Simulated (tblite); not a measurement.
## Geometry relaxation of CH2AlCl2 (charge −1)

CH2AlCl2, charge −1, SMILES [CH2-][Al]([Cl])[Cl], computed with GFN2-xTB geometry optimisation, gas phase (tblite 0.8.0).

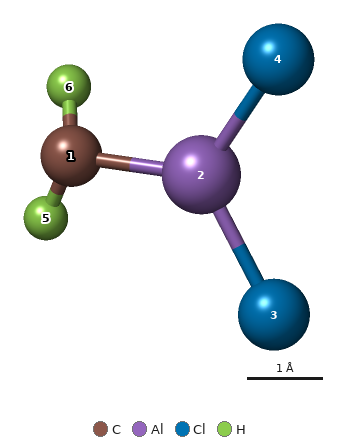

*The structure as given in the input (ball-and-stick view, seen at a tilt; atoms are numbered from 1 in the order of the input). Sticks mark near contacts.*

## The input
```
{"job": {"kind": "relax", "xc": "GFN2-xTB", "basis": "xTB"}, "charge": -1, "multiplicity": 1}
C     -0.803200    -0.184700     0.488100
Al     0.778600     0.160500    -0.542300
Cl     2.131900    -1.386200    -1.101000
Cl     1.344000     2.117000    -1.108100
H     -1.062400    -1.254600     0.560900
H     -1.688200     0.356000     0.048700
```

The first line tells a small driver script what to run in tblite; the rest is the geometry in Å.

Command:
```bash
OMP_NUM_THREADS=1 python <driver script> task.json out
```

## What the program printed
```
step      E/eV     max force
  0    -370.29663    1.324
  1    -370.32970    0.840
  2    -370.36238    0.697
  3    -370.37575    0.664
  4    -370.41633    0.412
  5    -370.42736    0.321
  6    -370.43324    0.236
  7    -370.43896    0.276
  8    -370.44379    0.295
  9    -370.44888    0.217
 10    -370.45185    0.201
 11    -370.45371    0.146
 12    -370.45556    0.181
 13    -370.45740    0.165
 14    -370.45842    0.086
 15    -370.45878    0.050
 16    -370.45897    0.054
 17    -370.45913    0.050
 18    -370.45927    0.034
 19    -370.45938    0.041
 20    -370.45951    0.048
 21    -370.45979    0.090
 22    -370.46037    0.139
 23    -370.46143    0.160
 24    -370.46235    0.107
 25    -370.46278    0.072
 26    -370.46316    0.054
 27    -370.46335    0.058
 28    -370.46360    0.056
 29    -370.46379    0.053
 30    -370.46408    0.059
 31    -370.46451    0.067
 32    -370.46509    0.078
 33    -370.46554    0.053
 34    -370.46566    0.027
 35    -370.46568    0.017
 36    -370.46571    0.019
 37    -370.46573    0.019
 38    -370.46576    0.014
 39    -370.46578    0.010
 40    -370.46580    0.009
```

## Trajectory as extended XYZ (Å, eV, eV/Å), 17 of the 41 frames kept, from step=0 to step=40
```
6
Properties=species:S:1:pos:R:3:forces:R:3 step=0 energy=-370.29663
C    -0.8032   -0.1847    0.4881   -0.0780   0.5940  -0.0020
Al    0.7786    0.1605   -0.5423   -1.1350  -0.4070   0.5470
Cl    2.1319   -1.3862   -1.1010    0.3320   0.0770  -0.1640
Cl    1.3440    2.1170   -1.1081    0.2210   0.0200  -0.1550
H    -1.0624   -1.2546    0.5609    0.1010   0.0540  -0.3170
H    -1.6882    0.3560    0.0487    0.5580  -0.3380   0.0910
6
Properties=species:S:1:pos:R:3:forces:R:3 step=2 energy=-370.36238
C    -0.8100   -0.1659    0.4969   -0.1810  -0.2040   0.6410
Al    0.7290    0.1421   -0.5203    0.0180  -0.0480  -0.1310
Cl    2.1477   -1.3790   -1.1089    0.0960   0.2730  -0.0630
Cl    1.3551    2.1137   -1.1154    0.1070  -0.2960  -0.0490
H    -1.0553   -1.2461    0.5441    0.1040   0.1480  -0.2000
H    -1.6657    0.3433    0.0499   -0.1430   0.1280  -0.1980
6
Properties=species:S:1:pos:R:3:forces:R:3 step=5 energy=-370.42736
C    -0.8444   -0.1506    0.6011   -0.0170   0.0800  -0.0570
Al    0.6667    0.1123   -0.5077    0.2400   0.1420   0.0290
Cl    2.1821   -1.3239   -1.1297   -0.0890   0.2620  -0.0120
Cl    1.3865    2.0592   -1.1337    0.0160  -0.3190  -0.0320
H    -1.0366   -1.2314    0.4921   -0.1130  -0.2050   0.0290
H    -1.6535    0.3424    0.0243   -0.0380   0.0390   0.0440
6
Properties=species:S:1:pos:R:3:forces:R:3 step=8 energy=-370.44379
C    -0.8493   -0.1493    0.6077    0.0180  -0.1800  -0.1930
Al    0.6767    0.1207   -0.4963   -0.1610  -0.0640   0.2390
Cl    2.1799   -1.2855   -1.1356    0.0570   0.0710  -0.0530
Cl    1.3960    2.0175   -1.1426    0.1070   0.0380  -0.1120
H    -1.0453   -1.2429    0.4879   -0.0420   0.1410   0.0460
H    -1.6571    0.3475    0.0253    0.0210  -0.0070   0.0730
6
Properties=species:S:1:pos:R:3:forces:R:3 step=10 energy=-370.45185
C    -0.8541   -0.1568    0.6041   -0.1090  -0.1050   0.0440
Al    0.6711    0.1210   -0.4724    0.0310  -0.0510   0.0440
Cl    2.1840   -1.2525   -1.1443    0.0890  -0.0270  -0.0400
Cl    1.4112    1.9901   -1.1575    0.0910   0.1470  -0.1030
H    -1.0543   -1.2436    0.4859   -0.0640   0.0200   0.0200
H    -1.6570    0.3500    0.0304   -0.0370   0.0150   0.0350
6
Properties=species:S:1:pos:R:3:forces:R:3 step=12 energy=-370.45556
C    -0.8625   -0.1650    0.6055   -0.0240   0.0770   0.0980
Al    0.6700    0.1179   -0.4591    0.1060   0.0350  -0.0400
Cl    2.1920   -1.2408   -1.1506    0.0580  -0.0290  -0.0140
Cl    1.4236    1.9883   -1.1705    0.0270   0.0530  -0.0450
H    -1.0630   -1.2439    0.4860   -0.1050  -0.1470  -0.0150
H    -1.6592    0.3516    0.0350   -0.0640   0.0120   0.0160
6
Properties=species:S:1:pos:R:3:forces:R:3 step=15 energy=-370.45878
C    -0.8691   -0.1707    0.6083    0.0360   0.0030  -0.0010
Al    0.6794    0.1201   -0.4493   -0.0100   0.0360  -0.0130
Cl    2.2033   -1.2345   -1.1566    0.0260  -0.0100   0.0110
Cl    1.4360    1.9927   -1.1859   -0.0190  -0.0280   0.0030
H    -1.0813   -1.2535    0.4871   -0.0370   0.0180  -0.0290
H    -1.6675    0.3540    0.0428    0.0040  -0.0190   0.0300
6
Properties=species:S:1:pos:R:3:forces:R:3 step=18 energy=-370.45927
C    -0.8662   -0.1714    0.6086   -0.0110  -0.0300  -0.0070
Al    0.6801    0.1239   -0.4504   -0.0080  -0.0290  -0.0100
Cl    2.2074   -1.2348   -1.1556    0.0060   0.0070   0.0180
Cl    1.4351    1.9904   -1.1875   -0.0050   0.0100  -0.0100
H    -1.0876   -1.2527    0.4838    0.0080   0.0220  -0.0160
H    -1.6679    0.3526    0.0475    0.0110   0.0210   0.0250
6
Properties=species:S:1:pos:R:3:forces:R:3 step=20 energy=-370.45951
C    -0.8658   -0.1736    0.6094    0.0020   0.0110  -0.0010
Al    0.6789    0.1233   -0.4513    0.0090  -0.0330  -0.0150
Cl    2.2114   -1.2338   -1.1540   -0.0070   0.0150   0.0230
Cl    1.4348    1.9896   -1.1900   -0.0100   0.0050  -0.0070
H    -1.0912   -1.2510    0.4797    0.0080  -0.0450  -0.0140
H    -1.6672    0.3535    0.0524   -0.0020   0.0460   0.0150
6
Properties=species:S:1:pos:R:3:forces:R:3 step=22 energy=-370.46037
C    -0.8636   -0.1812    0.6107    0.0280   0.0710   0.0020
Al    0.6763    0.1173   -0.4569    0.0230   0.0000  -0.0110
Cl    2.2237   -1.2289   -1.1444   -0.0180   0.0100   0.0220
Cl    1.4316    1.9874   -1.1992   -0.0250  -0.0180   0.0010
H    -1.1025   -1.2498    0.4637    0.0020  -0.1380  -0.0150
H    -1.6646    0.3633    0.0725   -0.0100   0.0740   0.0010
6
Properties=species:S:1:pos:R:3:forces:R:3 step=25 energy=-370.46278
C    -0.8522   -0.2042    0.6069   -0.0170   0.0090  -0.0030
Al    0.6722    0.0993   -0.4796   -0.0040   0.0620   0.0370
Cl    2.2588   -1.2141   -1.1065   -0.0040  -0.0310  -0.0020
Cl    1.4127    1.9776   -1.2266   -0.0290  -0.0150  -0.0070
H    -1.1370   -1.2556    0.4097    0.0110  -0.0560  -0.0160
H    -1.6536    0.4051    0.1424    0.0440   0.0310  -0.0080
6
Properties=species:S:1:pos:R:3:forces:R:3 step=28 energy=-370.46360
C    -0.8525   -0.2065    0.6052   -0.0030  -0.0380   0.0180
Al    0.6726    0.1049   -0.4763    0.0140  -0.0080   0.0300
Cl    2.2569   -1.2182   -1.1039   -0.0200  -0.0050   0.0050
Cl    1.4066    1.9769   -1.2278   -0.0090   0.0190  -0.0200
H    -1.1348   -1.2613    0.4060    0.0000   0.0510  -0.0240
H    -1.6480    0.4122    0.1432    0.0190  -0.0200  -0.0090
6
Properties=species:S:1:pos:R:3:forces:R:3 step=30 energy=-370.46408
C    -0.8526   -0.2124    0.6093   -0.0010   0.0280  -0.0020
Al    0.6721    0.1067   -0.4716    0.0450  -0.0310   0.0180
Cl    2.2595   -1.2194   -1.0999   -0.0440   0.0190   0.0140
Cl    1.4018    1.9767   -1.2347   -0.0120   0.0100  -0.0140
H    -1.1381   -1.2619    0.3948   -0.0150   0.0230  -0.0290
H    -1.6418    0.4182    0.1484    0.0280  -0.0500   0.0130
6
Properties=species:S:1:pos:R:3:forces:R:3 step=32 energy=-370.46509
C    -0.8490   -0.2280    0.6161    0.0110   0.0750  -0.0180
Al    0.6746    0.1056   -0.4635    0.0530  -0.0330   0.0080
Cl    2.2671   -1.2174   -1.0826   -0.0460   0.0270   0.0140
Cl    1.3860    1.9745   -1.2558   -0.0120  -0.0060  -0.0020
H    -1.1539   -1.2604    0.3576   -0.0150  -0.0230  -0.0250
H    -1.6239    0.4338    0.1745    0.0090  -0.0410   0.0220
6
Properties=species:S:1:pos:R:3:forces:R:3 step=35 energy=-370.46568
C    -0.8432   -0.2383    0.6163   -0.0090   0.0050  -0.0050
Al    0.6804    0.1017   -0.4597    0.0030   0.0030   0.0080
Cl    2.2710   -1.2140   -1.0660    0.0030  -0.0080  -0.0040
Cl    1.3719    1.9720   -1.2717   -0.0010  -0.0030  -0.0010
H    -1.1680   -1.2585    0.3273    0.0140   0.0070  -0.0060
H    -1.6113    0.4451    0.2001   -0.0100  -0.0040   0.0080
6
Properties=species:S:1:pos:R:3:forces:R:3 step=38 energy=-370.46576
C    -0.8451   -0.2324    0.6157    0.0020  -0.0080   0.0040
Al    0.6816    0.1039   -0.4570    0.0000   0.0010   0.0010
Cl    2.2655   -1.2173   -1.0729    0.0010  -0.0030   0.0000
Cl    1.3756    1.9735   -1.2658    0.0020  -0.0010  -0.0020
H    -1.1595   -1.2588    0.3373    0.0080   0.0070  -0.0050
H    -1.6172    0.4391    0.1890   -0.0130   0.0040   0.0010
6
Properties=species:S:1:pos:R:3:forces:R:3 step=40 energy=-370.46580
C    -0.8450   -0.2329    0.6167   -0.0070  -0.0030  -0.0040
Al    0.6826    0.1040   -0.4548   -0.0030   0.0050  -0.0020
Cl    2.2656   -1.2180   -1.0718    0.0000  -0.0010   0.0020
Cl    1.3739    1.9730   -1.2679    0.0040  -0.0010  -0.0010
H    -1.1588   -1.2582    0.3327    0.0050   0.0060   0.0000
H    -1.6174    0.4402    0.1914    0.0020  -0.0060   0.0060
```

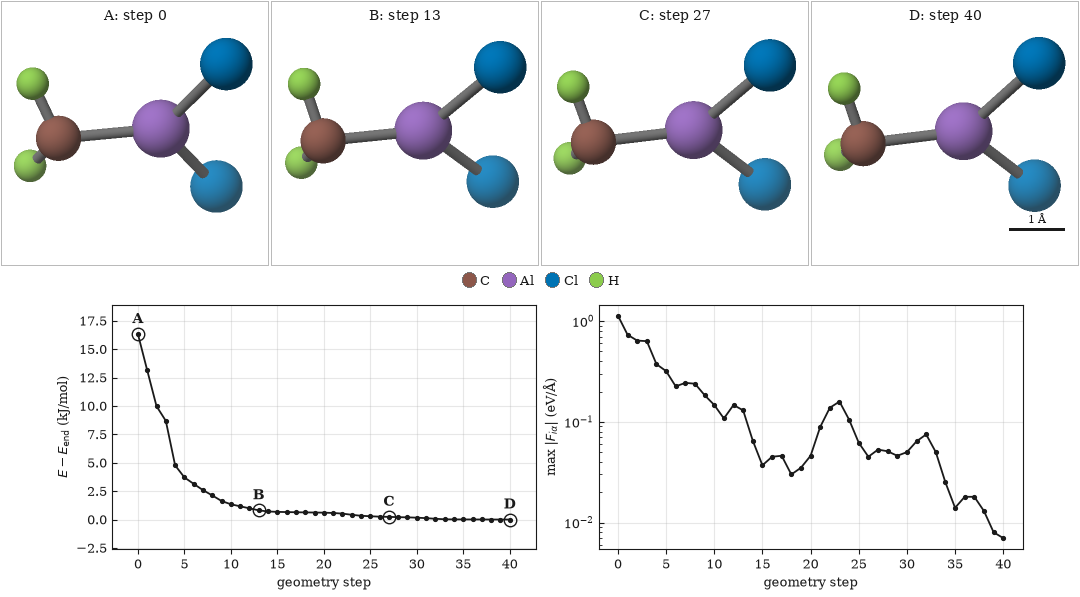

*Frames of the relaxation (ball-and-stick view, seen at a tilt) above the curves, on which the letters mark them (steps are counted from 0).*

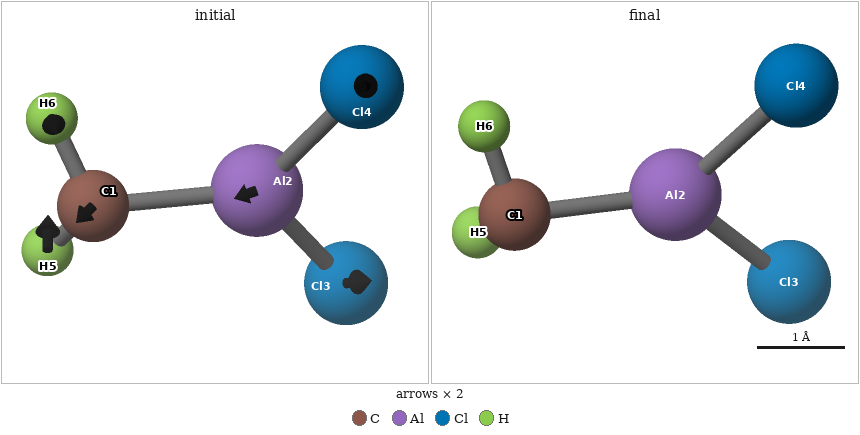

*Before (left) and after (right) the relaxation, at one scale (ball-and-stick view, seen at a tilt). The black arrows give the displacements, magnified 2 times.*

After 40 geometry steps the energy has fallen by 16.3 kJ/mol. Largest force component: 1.1 eV/Å at the start, 0.007 eV/Å at the end. The atom that moves furthest after the best rigid fit is H5 (0.25 Å). Largest moves by element: H 0.25 Å, Cl 0.21 Å, C 0.14 Å, Al 0.14 Å. Among the contacts that change: Al2–Cl4 2.114 → 2.152 Å, C1–Al2 1.919 → 1.896 Å, Al2–Cl3 2.130 → 2.153 Å, C1–H6 1.126 → 1.109 Å. Among the angles that change: Cl3–Al2–Cl4 115.6° → 100.9°, Al2–C1–H5 113.8° → 104.3°, C1–Al2–Cl3 122.3° → 130.2°. (Atoms are counted from 1 in the order of the input.)

## Key numbers

- outcome: converged
- total energy: −370.4658 eV
- hardware: 1 CPU thread, shared host
- peak memory: 0.41 GiB

Cost: the GFN2-xTB geometry optimisation behind this (6 atoms in its input) took 0.16 s of wall time on one thread of Arm Neoverse V2. The machine was shared, so the time is rough.
